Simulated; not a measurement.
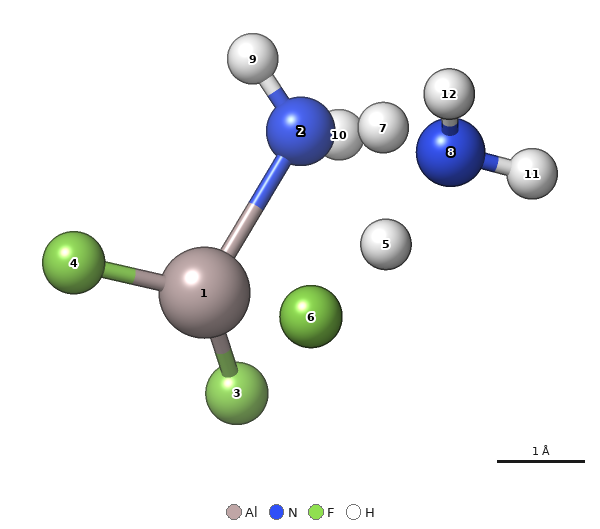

*The input geometry (ball-and-stick view, seen at a tilt; atoms are numbered from 1 in the order of the input). Sticks mark near contacts.*

# Geometry relaxation, with input and output: AlN$_{2}$H$_{6}$F$_{3}$

- system: AlN$_{2}$H$_{6}$F$_{3}$
- method: RKS revPBE-D4/def2-SVP

The input holds or restrains some coordinates. It belongs to a series of runs on one base structure; here: pulled along the bonds that form and break, towards end A. Figures and captions count atoms from 1; the log counts them from 0 in places.

Input:
```yaml
crystal:
  periodic: [false, false, false]
  atoms:
    - { symbol: Al, position_ang: [-0.227, -1.7804, 0.4728] }
    - { symbol: "N", position_ang: [-1.227, 0.0051, -0.4277] }
    - { symbol: F, position_ang: [0.1325, -2.8595, -0.7087] }
    - { symbol: F, position_ang: [-0.9048, -2.1613, 1.9157] }
    - { symbol: H, position_ang: [1.3964, 0.4958, 0.3868] }
    - { symbol: F, position_ang: [1.5018, -0.625, 0.8283] }
    - { symbol: H, position_ang: [-0.2656, 0.9436, -0.3853] }
    - { symbol: "N", position_ang: [0.8913, 1.5867, -0.1882] }
    - { symbol: H, position_ang: [-2.0328, 0.3331, 0.088] }
    - { symbol: H, position_ang: [-1.4937, -0.1388, -1.3932] }
    - { symbol: H, position_ang: [1.3813, 1.8321, -1.0324] }
    - { symbol: H, position_ang: [0.8474, 2.3686, 0.444] }
basis:
  gaussian: { orbitals: def2-SVP }
hamiltonian:
  xc: revpbe
  dispersion: d4
relax:
  f_tol: 0.15
  max_steps: 25
  restrain:
    - { distance: [0, 5], at: 3.08, k: 30.0 }
    - { distance: [4, 7], at: 2.32, k: 30.0 }
    - { distance: [6, 1], at: 2.32, k: 30.0 }
    - { distance: [0, 1], at: 1.92, k: 30.0 }
    - { distance: [4, 5], at: 0.88, k: 30.0 }
    - { distance: [6, 7], at: 1.02, k: 30.0 }
```

Run on 2 threads of Arm Neoverse V2, 24 GiB of memory available, shared host.

Command:
```bash
dft run input.yaml --threads 2 --pin off --max-ram 3072MiB --backend cpu --events-out ev --progress --plain --runs-dir out
```

Log:
```
The last accepted step is kept in [file] (removed where the run ends without a failure and the disk answers)
Engine: dft, aarch64-unknown-linux-gnu
Functional definition: revPBE
  parameter kappa = 1.245
  parameter beta = 0.06672455060314922
  exchange = pbe_x(kappa = kappa, mu = beta*pi^2/3)
  correlation = pbe_c(beta = beta)
1329 factors; their error is unknown
mean field evaluation 1: about -17799.7971 eV, gradient 9.2e1 eV
mean field evaluation 2: about -17756.1627 eV, gradient 1.6e2 eV
mean field evaluation 4: about -17814.9185 eV, gradient 1.4e1 eV
mean field evaluation 8: about -17815.2189 eV, gradient 2.7e-1 eV
mean field evaluation 16: about -17815.1438 eV, gradient 2.2e-3 eV
mean field -17815.14381866 eV, -654.6944597976 hartree, gradient 6.1e-5 eV, S^2 0.000000; 0 other end points of the search recorded, 0 dependent functions left out
the calculation of the forces begins
reference -17815.14387891 eV, -654.6944620117 hartree; 30, 30 occupied and 88, 88 virtual orbitals, 1329 factors
relax step   1: F+E_penalty+E_count = -17815.71517657 eV  Δ(F+E_penalty+E_count) = +0.000e0 eV  max|allowed force component| = 4.427e0 eV/Å  E_restraint = 47.67575340 eV  max|allowed force component, restraints' pulls added| = 3.153e1 eV/Å  Δτ_max = 0.0000 Å  (30 SCF iters, accepted)
  distance Al 0 - F 5 = 2.1095 Å
  distance H 4 - N 7 = 1.3326 Å
  distance H 6 - N 1 = 1.3442 Å
  distance Al 0 - N 1 = 2.2358 Å
  distance H 4 - F 5 = 1.2092 Å
  distance H 6 - N 7 = 1.3382 Å
these checks for a lower state are left out or cut short: starts, cluster_reference, orbital_swaps, neighbouring_geometries, increment
1329 factors; their error is unknown
mean field -17814.73755860 eV, -654.6795300156 hartree, gradient 9.8e-6 eV, S^2 0.000000; 0 other end points of the search recorded, 0 dependent functions left out
[... from here on the field's lines of each further geometry are left out, up to the last ...]
relax step   2: F+E_penalty+E_count = -17815.29422243 eV  Δ(F+E_penalty+E_count) = +4.210e-1 eV  max|allowed force component| = 3.438e0 eV/Å  E_restraint = 18.84879207 eV  max|allowed force component, restraints' pulls added| = 1.952e1 eV/Å  Δτ_max = 0.1949 Å  (35 SCF iters, accepted)
relax step   3: F+E_penalty+E_count = -17814.68513899 eV  Δ(F+E_penalty+E_count) = +6.091e-1 eV  max|allowed force component| = 5.536e0 eV/Å  E_restraint = 3.91385518 eV  max|allowed force component, restraints' pulls added| = 1.009e1 eV/Å  Δτ_max = 0.1949 Å  (34 SCF iters, accepted)
relax step   4: F+E_penalty+E_count = -17814.62465003 eV  Δ(F+E_penalty+E_count) = +6.049e-2 eV  max|allowed force component| = 2.265e0 eV/Å  E_restraint = 0.14278572 eV  max|allowed force component, restraints' pulls added| = 2.723e0 eV/Å  Δτ_max = 0.1996 Å  (35 SCF iters, accepted)
relax step   5: F+E_penalty+E_count = -17814.67730543 eV  Δ(F+E_penalty+E_count) = -5.266e-2 eV  max|allowed force component| = 1.276e0 eV/Å  E_restraint = 0.08789300 eV  max|allowed force component, restraints' pulls added| = 7.738e-1 eV/Å  Δτ_max = 0.1914 Å  (29 SCF iters, accepted)
relax step   6: F+E_penalty+E_count = -17814.92021316 eV  Δ(F+E_penalty+E_count) = -2.429e-1 eV  max|allowed force component| = 1.753e0 eV/Å  E_restraint = 0.08541288 eV  max|allowed force component, restraints' pulls added| = 5.845e-1 eV/Å  Δτ_max = 0.2000 Å  (35 SCF iters, accepted)
relax step   7: F+E_penalty+E_count = -17815.03400593 eV  Δ(F+E_penalty+E_count) = -1.138e-1 eV  max|allowed force component| = 1.616e0 eV/Å  E_restraint = 0.07442973 eV  max|allowed force component, restraints' pulls added| = 1.263e-1 eV/Å  Δτ_max = 0.1757 Å  (29 SCF iters, accepted)
relax step   8: F+E_penalty+E_count = -17815.01674101 eV  Δ(F+E_penalty+E_count) = +1.726e-2 eV  max|allowed force component| = 1.218e0 eV/Å  E_restraint = 0.12819844 eV  max|allowed force component, restraints' pulls added| = 2.644e0 eV/Å  Δτ_max = 0.1945 Å  (35 SCF iters, rejected (line search))
relax step   9: F+E_penalty+E_count = -17815.04934255 eV  Δ(F+E_penalty+E_count) = -1.534e-2 eV  max|allowed force component| = 1.315e0 eV/Å  E_restraint = 0.09341260 eV  max|allowed force component, restraints' pulls added| = 1.096e0 eV/Å  Δτ_max = 0.0951 Å  (29 SCF iters, rejected (line search))
relax step  10: F+E_penalty+E_count = -17815.04504462 eV  Δ(F+E_penalty+E_count) = -1.104e-2 eV  max|allowed force component| = 1.454e0 eV/Å  E_restraint = 0.07801839 eV  max|allowed force component, restraints' pulls added| = 3.130e-1 eV/Å  Δτ_max = 0.0464 Å  (29 SCF iters, accepted)
the calculation of the forces begins
reference -17814.56203338 eV, -654.6730795829 hartree; 30, 30 occupied and 88, 88 virtual orbitals, 1329 factors
relax step  11: F+E_penalty+E_count = -17815.03781646 eV  Δ(F+E_penalty+E_count) = +7.228e-3 eV  max|allowed force component| = 1.660e0 eV/Å  E_restraint = 0.06958761 eV  max|allowed force component, restraints' pulls added| = 4.451e-2 eV/Å  Δτ_max = 0.0237 Å  (31 SCF iters, accepted)
  distance Al 0 - F 5 = 3.0656 Å
  distance H 4 - N 7 = 2.3011 Å
  distance H 6 - N 1 = 2.3159 Å
  distance Al 0 - N 1 = 1.8727 Å
  distance H 4 - F 5 = 0.9219 Å
  distance H 6 - N 7 = 1.0284 Å
1329 factors; their error is unknown
mean field evaluation 96: about -17814.6378 eV, gradient 1.9e-1 eV
```

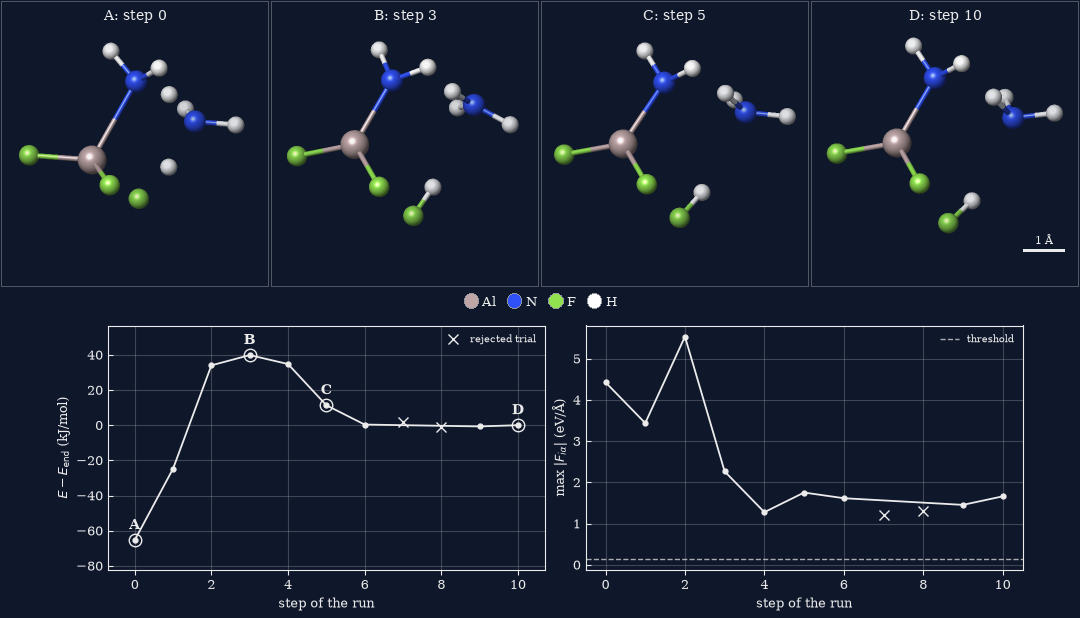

*Frames of the restrained relaxation (ball-and-stick view, seen at a tilt) above the curves, on which the letters mark them (the first geometry is step 0 here and step 1 in the log).*

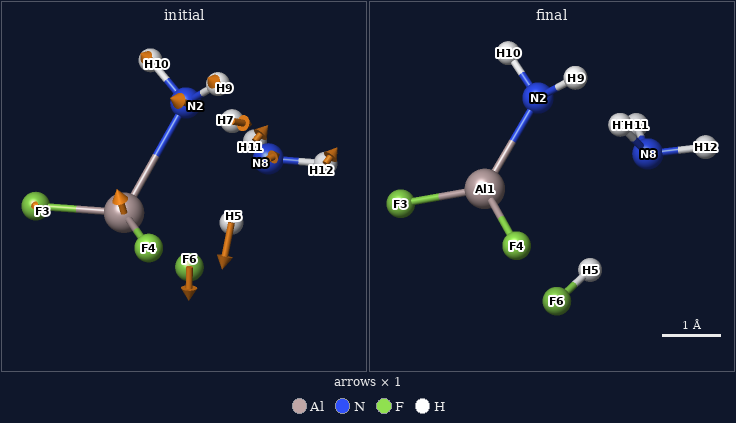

*Before (left) and after (right) the restrained relaxation, at one scale (ball-and-stick view, seen at a tilt). The orange arrows give the displacements, at true length.*

After 10 geometry steps the energy has risen by 65.4 kJ/mol. Largest force component: 4.4 eV/Å at the start, 1.7 eV/Å at the end. The line search rejected the trial steps at points 7, 8 (counted from 0) and went back. The largest move after the best rigid fit is that of H5, 0.85 Å. By element the largest moves are H 0.85 Å, F 0.63 Å, Al 0.52 Å, N 0.43 Å. Distances before and after: Al1–N2 2.236 → 1.873 Å, H7–N8 1.338 → 1.028 Å, H5–F6 1.209 → 0.922 Å, Al1–F3 1.640 → 1.673 Å. New bonds form: H5–F6 (1.21 → 0.92 Å), H7–N8 (1.34 → 1.03 Å). Among the angles that change: N2–Al1–F3 109.5° → 118.5°, N2–Al1–F4 110.8° → 118.7°, Al1–N2–H10 112.9° → 118.3°. (Atoms are counted from 1 in the order of the input.)

```
mean field -17814.56197184 eV, -654.6730773213 hartree, gradient 7.7e-6 eV, S^2 0.000000; 1 other end points of the search recorded, 0 dependent functions left out
the calculation of the forces begins
reference -17814.56203338 eV, -654.6730795829 hartree; 30, 30 occupied and 88, 88 virtual orbitals, 1329 factors
Total energy: -17815.03787800 eV, -654.6905665501 hartree
Atom 0 at    -0.708414    -1.833013     0.302242 Å, force    -0.239640     1.325758    -0.472041 eV/Å
Atom 1 at    -1.515052    -0.317504    -0.445834 Å, force     0.698892    -1.083487     0.578330 eV/Å
Atom 2 at     0.057160    -2.916145    -0.716615 Å, force     0.004188    -0.004049    -0.002943 eV/Å
Atom 3 at    -0.966636    -2.165129     1.920895 Å, force     0.001669    -0.001220     0.007596 eV/Å
Atom 4 at     2.029173     0.091519     0.770834 Å, force    -0.311713     1.660096    -0.698786 eV/Å
Atom 5 at     2.059994    -0.774424     1.085505 Å, force    -0.341528    -1.365520     0.333997 eV/Å
Atom 6 at     0.075260     1.365481    -0.400352 Å, force    -0.289005    -0.201866    -0.037405 eV/Å
Atom 7 at     0.964693     1.858789    -0.248283 Å, force     0.475436    -0.328494     0.291565 eV/Å
Atom 8 at    -2.288748     0.122624     0.061898 Å, force     0.001806    -0.001348    -0.003310 eV/Å
Atom 9 at    -1.727503    -0.325022    -1.448281 Å, force    -0.000595     0.000949     0.002584 eV/Å
Atom 10 at     1.278385     2.186201    -1.171550 Å, force     0.000504     0.000695     0.001079 eV/Å
Atom 11 at     0.741488     2.706625     0.289641 Å, force    -0.000012    -0.001514    -0.000665 eV/Å
Dipole moment:    -0.464110     0.863266    -0.454790 e Å
```

Trajectory as extended XYZ (Å, eV, eV/Å), 9 of the 11 frames kept, from step=1 to step=11:
```
12
Properties=species:S:1:pos:R:3:forces:R:3 step=1 energy=-17815.71518
Al   -0.2270   -1.7804    0.4728    0.9916   4.4270  -0.8827
N    -1.2270    0.0051   -0.4277    2.2431  -1.4636   1.2065
F     0.1325   -2.8595   -0.7087    0.2559  -0.8046  -0.7590
F    -0.9048   -2.1613    1.9157   -0.4354  -0.3257   1.0198
H     1.3964    0.4958    0.3868   -0.8676   1.8751  -0.9764
F     1.5018   -0.6250    0.8283   -1.5914  -1.7765  -0.0907
H    -0.2656    0.9436   -0.3853    0.3206   0.0010   0.1097
N     0.8913    1.5867   -0.1882   -0.3882  -2.9970   0.9266
H    -2.0328    0.3331    0.0880   -0.6907   0.1097   0.3203
H    -1.4937   -0.1388   -1.3932   -0.3416  -0.1833  -0.6449
H     1.3813    1.8321   -1.0324    0.4596   0.3689  -0.6785
H     0.8474    2.3686    0.4440    0.0440   0.7690   0.4495
12
Properties=species:S:1:pos:R:3:forces:R:3 step=2 energy=-17815.29422
Al   -0.4092   -1.8017    0.4069   -0.4336   3.4380  -1.1349
N    -1.3017   -0.1635   -0.4015    1.3793  -1.4985   0.9008
F     0.1324   -2.8785   -0.7199    0.3339  -0.5289  -0.4063
F    -0.9154   -2.1731    1.9316   -0.0996  -0.2368   0.7370
H     1.4700    0.3648    0.4612   -0.3639   0.6555  -0.3373
F     1.6648   -0.5520    0.8743   -0.9576  -0.6581  -0.2060
H    -0.1294    1.0730   -0.3785    1.2041   1.0387   0.0687
N     0.8115    1.6927   -0.2553   -0.8903  -3.0653   0.7410
H    -2.0527    0.3273    0.0910   -0.1826  -0.2206   0.1198
H    -1.5090   -0.1484   -1.4039   -0.1232  -0.2424  -0.0706
H     1.3911    1.8565   -1.0546    0.3027   0.4277  -0.8524
H     0.8475    2.4028    0.4486   -0.1693   0.8908   0.4402
12
Properties=species:S:1:pos:R:3:forces:R:3 step=3 energy=-17814.68514
Al   -0.5903   -1.8422    0.3472   -0.4205   1.9528  -0.7037
N    -1.3970   -0.3145   -0.3890    0.2831  -0.6711   0.2576
F     0.1434   -2.8868   -0.7246    0.0898  -0.1745  -0.0322
F    -0.9116   -2.1769    1.9465    0.0263  -0.1342   0.2017
H     1.5680    0.2341    0.5458   -1.8013   5.5358  -2.7595
F     1.8131   -0.5076    0.9216    1.1802  -5.4991   2.4945
H    -0.0351    1.2277   -0.3954   -2.7069  -1.9158  -0.2932
N     0.7291    1.8064   -0.3263    2.9026   1.0351   0.6638
H    -2.0524    0.3233    0.0920    0.2269  -0.4743   0.0243
H    -1.5091   -0.1512   -1.4028    0.1000  -0.3071   0.3306
H     1.3975    1.8657   -1.0729    0.1943   0.1940  -0.4649
H     0.8441    2.4221    0.4579   -0.0747   0.4584   0.2809
12
Properties=species:S:1:pos:R:3:forces:R:3 step=5 energy=-17814.67731
Al   -0.6596   -1.8755    0.3333   -0.7265   1.0546  -0.5847
N    -1.5479   -0.4127   -0.4151    0.5531  -0.4721   0.3180
F     0.0628   -2.9664   -0.7252   -0.0113   0.2363   0.2342
F    -0.9754   -2.2571    1.9403    0.1785   0.1035  -0.2333
H     1.7287    0.1951    0.6283   -0.3200   1.2765  -0.5887
F     2.0277   -0.5828    1.0407   -0.2338  -1.0064   0.2611
H     0.0612    1.2593   -0.3720   -0.0476   0.0903  -0.0481
N     0.7557    2.0128   -0.3910    0.4150  -0.3124   0.2637
H    -2.1951    0.2227    0.0884    0.3971  -0.4769  -0.1857
H    -1.6285   -0.2369   -1.4343    0.1036  -0.2174   0.5819
H     1.4672    2.0391   -1.1231   -0.2223  -0.0621   0.1881
H     0.9030    2.6026    0.4298   -0.0858  -0.2139  -0.2065
12
Properties=species:S:1:pos:R:3:forces:R:3 step=6 energy=-17814.92021
Al   -0.7580   -1.9518    0.3153    0.0560   1.7530  -0.4252
N    -1.4279   -0.3619   -0.3932    0.7335  -1.2538   0.6642
F     0.0315   -2.9997   -0.7085    0.0358  -0.2386  -0.1308
F    -1.0085   -2.2566    1.9334   -0.0894  -0.1402   0.1785
H     1.8312    0.1307    0.6854   -0.4212   1.7484  -0.7730
F     1.9543   -0.7145    1.0320   -0.1760  -1.4512   0.4280
H     0.0170    1.4433   -0.4365   -0.0696   0.1519  -0.0947
N     0.8912    1.9698   -0.3146    0.8870  -0.6739   0.5655
H    -2.1679    0.1193    0.1155   -0.2221   0.1211   0.0498
H    -1.5958   -0.3123   -1.3958   -0.1304   0.0431  -0.2716
H     1.3952    2.1823   -1.1895   -0.4821   0.1494   0.3938
H     0.8374    2.7513    0.3567   -0.1216  -0.2092  -0.5845
12
Properties=species:S:1:pos:R:3:forces:R:3 step=7 energy=-17815.03401
Al   -0.6855   -1.8316    0.3140   -0.3733   1.1885  -0.5369
N    -1.5016   -0.3250   -0.4376    0.6830  -0.9995   0.5566
F     0.0382   -2.9339   -0.7190    0.0393   0.0601   0.0547
F    -0.9859   -2.1912    1.9210    0.0664   0.0415  -0.0158
H     1.9834    0.0881    0.7621   -0.3586   1.6155  -0.6913
F     2.0861   -0.7698    1.0881   -0.3118  -1.2962   0.3099
H     0.0379    1.4068   -0.4216   -0.2996  -0.1982  -0.0446
N     0.9420    1.8653   -0.2582    0.5495  -0.5217   0.3862
H    -2.2734    0.1219    0.0686    0.0343  -0.0282  -0.0261
H    -1.7023   -0.3188   -1.4437    0.0120  -0.0216   0.0720
H     1.2967    2.1782   -1.1677    0.0060   0.0503  -0.1041
H     0.7644    2.7101    0.2941   -0.0472   0.1095   0.0395
12
Properties=species:S:1:pos:R:3:forces:R:3 step=9 energy=-17815.04934 accepted=F
Al   -0.7230   -1.8468    0.3001   -0.1334   1.3151  -0.4266
N    -1.5086   -0.3191   -0.4421    0.6360  -1.0792   0.5504
F     0.0446   -2.9310   -0.7195   -0.0350   0.0263   0.0288
F    -0.9743   -2.1815    1.9214   -0.0079   0.0032  -0.0539
H     2.0730    0.1181    0.7727   -0.3486   0.9219  -0.4512
F     2.0336   -0.7636    1.0818   -0.3410  -0.6745   0.0925
H     0.0688    1.3727   -0.4014   -0.2341  -0.2198  -0.0098
N     0.9642    1.8564   -0.2461    0.4678  -0.2027   0.2438
H    -2.2832    0.1214    0.0645    0.0049  -0.0027  -0.0123
H    -1.7179   -0.3214   -1.4457   -0.0059  -0.0003   0.0158
H     1.2792    2.1834   -1.1710   -0.0155  -0.0251   0.0437
H     0.7434    2.7114    0.2854    0.0127  -0.0622  -0.0213
12
Properties=species:S:1:pos:R:3:forces:R:3 step=10 energy=-17815.04504
Al   -0.7099   -1.8409    0.3046   -0.1935   1.2626  -0.4478
N    -1.5044   -0.3187   -0.4401    0.6661  -1.0699   0.5637
F     0.0526   -2.9275   -0.7163   -0.0228   0.0358   0.0289
F    -0.9706   -2.1808    1.9230    0.0038   0.0150  -0.0427
H     2.0066    0.0880    0.7645   -0.3038   1.4537  -0.6243
F     2.0562   -0.7783    1.0877   -0.3451  -1.1436   0.2553
H     0.0696    1.3792   -0.4020   -0.2558  -0.1800  -0.0335
N     0.9632    1.8673   -0.2518    0.4574  -0.3024   0.2740
H    -2.2796    0.1215    0.0660    0.0096  -0.0051  -0.0124
H    -1.7119   -0.3211   -1.4441   -0.0015  -0.0017   0.0196
H     1.2799    2.1919   -1.1761   -0.0156  -0.0233   0.0325
H     0.7481    2.7193    0.2846    0.0011  -0.0412  -0.0132
12
Properties=species:S:1:pos:R:3:forces:R:3 step=11 energy=-17815.03782
Al   -0.7084   -1.8330    0.3022   -0.2396   1.3258  -0.4720
N    -1.5151   -0.3175   -0.4458    0.6989  -1.0835   0.5783
F     0.0572   -2.9161   -0.7166    0.0042  -0.0040  -0.0029
F    -0.9666   -2.1651    1.9209    0.0017  -0.0012   0.0076
H     2.0292    0.0915    0.7708   -0.3117   1.6601  -0.6988
F     2.0600   -0.7744    1.0855   -0.3415  -1.3655   0.3340
H     0.0753    1.3655   -0.4004   -0.2890  -0.2019  -0.0374
N     0.9647    1.8588   -0.2483    0.4754  -0.3285   0.2916
H    -2.2887    0.1226    0.0619    0.0018  -0.0013  -0.0033
H    -1.7275   -0.3250   -1.4483   -0.0006   0.0009   0.0026
H     1.2784    2.1862   -1.1716    0.0005   0.0007   0.0011
H     0.7415    2.7066    0.2896    0.0000  -0.0015  -0.0007
```

Results in brief:

| quantity | value |
| --- | --- |
| outcome | converged under the restraints of the input |
| total energy | −17815.0379 eV |
| mean-field energy | −17814.5620 eV |
| largest force (length of the vector) at the end, held atoms and coordinates included | 1.828 eV/Å |
| wall time | 24 s (CPU time 47 s) |
| peak memory | 0.15 GiB |
